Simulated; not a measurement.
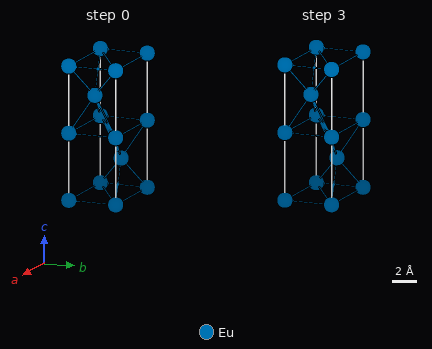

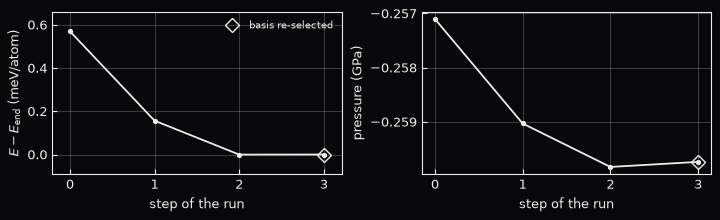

First and last geometry of a relaxation of a crystal of Eu (built on the dhcp type) (coarse preliminary run), with the history of the run. A ball-and-stick model of the cell of the calculation, seen from a free direction.

Case: volume 48.790 Å^3/atom.

Method: DFT PBE+U, scalar-relativistic, plane waves, PAW.

Input
```yaml
crystal:
  lattice:
    - [4.1220574219, 0.0, 0.0]
    - [-2.0610287109, 3.5698064432, 0.0]
    - [0.0, 0.0, 13.2627470894]
  atoms:
    - { symbol: Eu, position: [0.0, 0.0, 0.0], spin: 7.93 }
    - { symbol: Eu, position: [0.0, 0.0, 0.5], spin: 7.93 }
    - { symbol: Eu, position: [0.3333333333, 0.6666666667, 0.25], spin: 7.92 }
    - { symbol: Eu, position: [0.6666666667, 0.3333333333, 0.75], spin: 7.92 }
basis:
  ecutwfc: 600
  ecutrho_ratio: 5
kpoints:
  mp_grid: { grid: [6, 6, 2] }
hamiltonian:
  xc: pbe
  hubbard:
    sites:
      - { species: Eu, l: f, u_eff: 6.0, starting_ns: start.occupation_matrices }
    ns_hold: { iters: 6 }
scf:
  occupations: { method: gaussian, width: 0.05 }
  lower_state_search: "off"
output:
  forces: true
  stress: true
  eigenvalues: true
  populations: true
magnetization:
  spin_polarized: true
relax:
  f_tol: 0.01
  max_steps: 40
  cell: { stress_tol: 0.1, fix: [volume] }
```

### What do the curves and the structures tell?

It converged. The atoms keep their places relative to the cell (all moves are under 0.005 Å). The drawn cell changes at constant volume: a = b 4.122 → 4.104 Å (−0.4 %), c 13.263 → 13.382 Å (+0.9 %). Some distances before and after: Eu1–Eu1 4.122 → 4.104 Å, Eu1–Eu3 4.081 → 4.099 Å. The space group stays P6_3/mmc (No. 194). The energy falls by 0.6 meV per atom in 2 accepted moves (3 points after the start). All forces vanish by symmetry, so only the cell relaxes. The pressure goes from −0.26 to −0.26 GPa. The SCF was repeated once at an unchanged geometry on a basis and grid sized afresh for the cell, which shifted the energy by less than 0.05 meV per atom at most.

The PBE+U fixed-volume relaxation behind this (4 atoms in its input) took 64 s of wall time on 4 threads (processor not recorded). The program was a development build.
